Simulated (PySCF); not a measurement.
F₂HOSi (SMILES O[Si](F)F) (doublet)

Input

```
{"job": {"kind": "epr"}, "charge": 0, "multiplicity": 2}
Si    -0.450397     0.122673     0.374295
O      1.144293     0.020212    -0.018202
F     -1.313795    -0.979535    -0.438069
F     -0.930827     1.571293    -0.141839
H      1.611719    -0.790488     0.207234
```

Command:

```sh
OMP_NUM_THREADS=1 python cluster_run.py task.json out
```

Geometry: PBE0-D3(BJ)/def2-SVP.

Theory: UKS B3LYP, IGLO-III on F O Si, pcH-1 on H, non-relativistic, mean-field spin-orbit, GIAO (PySCF).

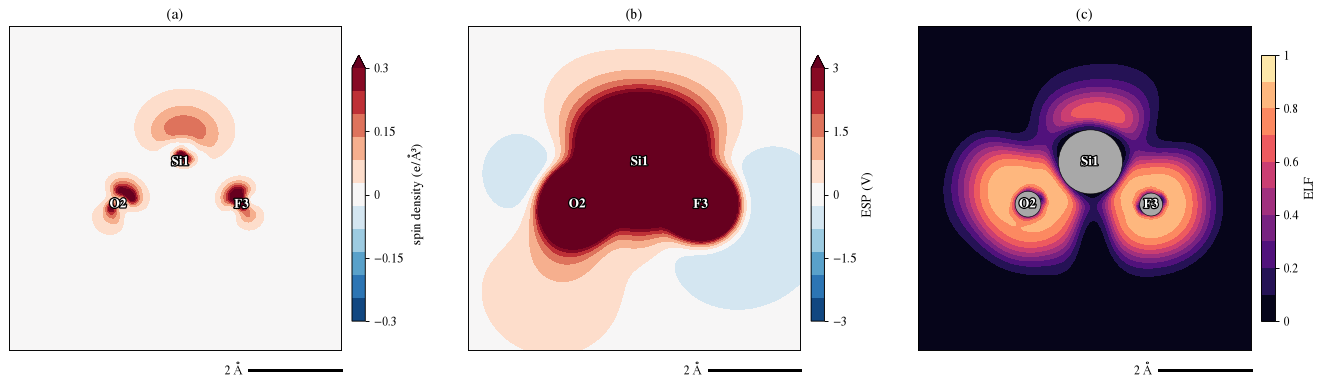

Figure 1. (a) spin density (α minus β); (b) molecular electrostatic potential; (c) electron localisation function on the plane of atoms O2, Si1 and F3. Grey discs cover the atomic cores in the ELF map.

Interpret the plot.

The section cuts through Si, O and F sites. Si–F (1.62 Å): the ELF peaks at about 0.85 in the valence shell of F, 0.6 Å from its nucleus, and is about 0.55 at the midpoint. Si–O (1.65 Å): the ELF peaks at about 0.90 between the atoms; a shared but strongly polarised pair. The ELF also peaks beside F3 and O2, away from the bonds: non-bonding electrons, paired or unpaired. The unpaired spin (1 electron) lies mostly on Si1 (about 0.7), O2 (about 0.1) and F3 (about 0.1), in electrons by Hirshfeld's partition. In this plane, outside the dense part of the molecule, the potential is most negative (−0.8 V) near O2.

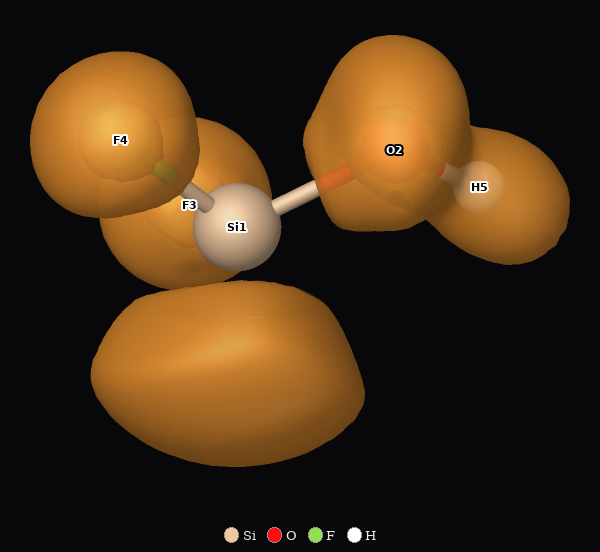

Figure 2. Isosurface of the electron localisation function at 0.75 (orange), seen from one side. Core shells and regions of very low density are left out.

Identify the bonds, lone pairs and shells in this picture.

The surface consists of one lobe on Si, pointing away from the bonds (non-bonding electrons), two regions wrapped around F (its lone pairs, merged into a ring or cap) and one joined region spread over several atoms (H, O), in which their bonds and any lone pairs are merged. Along the contacts the grid gives the following. Si–F (1.61 Å): the ELF peaks at about 0.85 in the valence shell of F, 0.5 Å from its nucleus, and is about 0.50 at the midpoint.

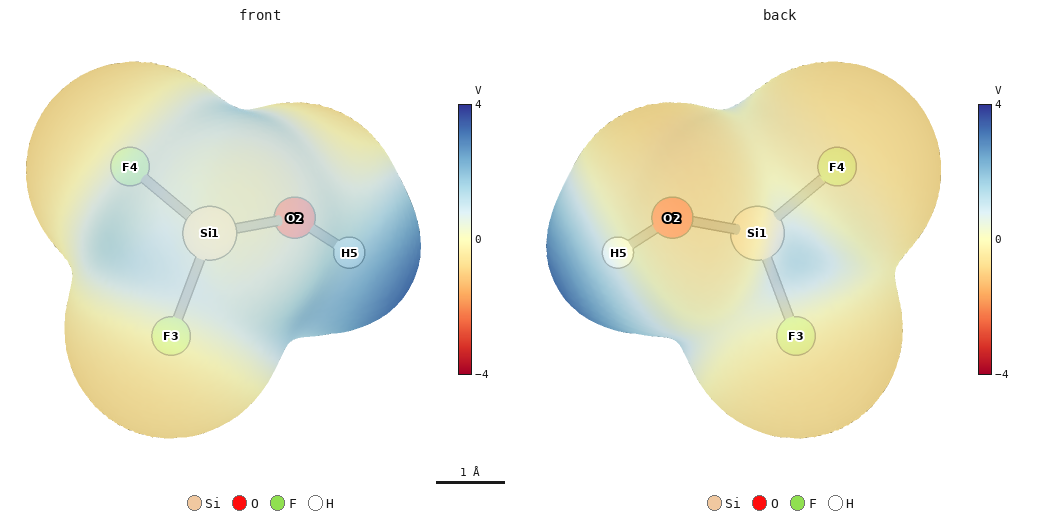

Figure 3. The electrostatic potential painted on the density surface at 0.002 e/bohr³, seen from the front and from behind; red is negative and blue positive.

Where is the surface potential most negative and most positive?

The most negative region (about −0.9 V, or −21 kcal/mol for a unit charge) lies over O2, the most positive (about +3.2 V, or +74 kcal/mol for a unit charge) over H5.

Cost: the PySCF run behind this (5 atoms in its input) took 22 s of wall time on one thread of Arm Neoverse N1, with a peak memory of 0.48 GiB. The host was shared with other jobs, which can slow a run.
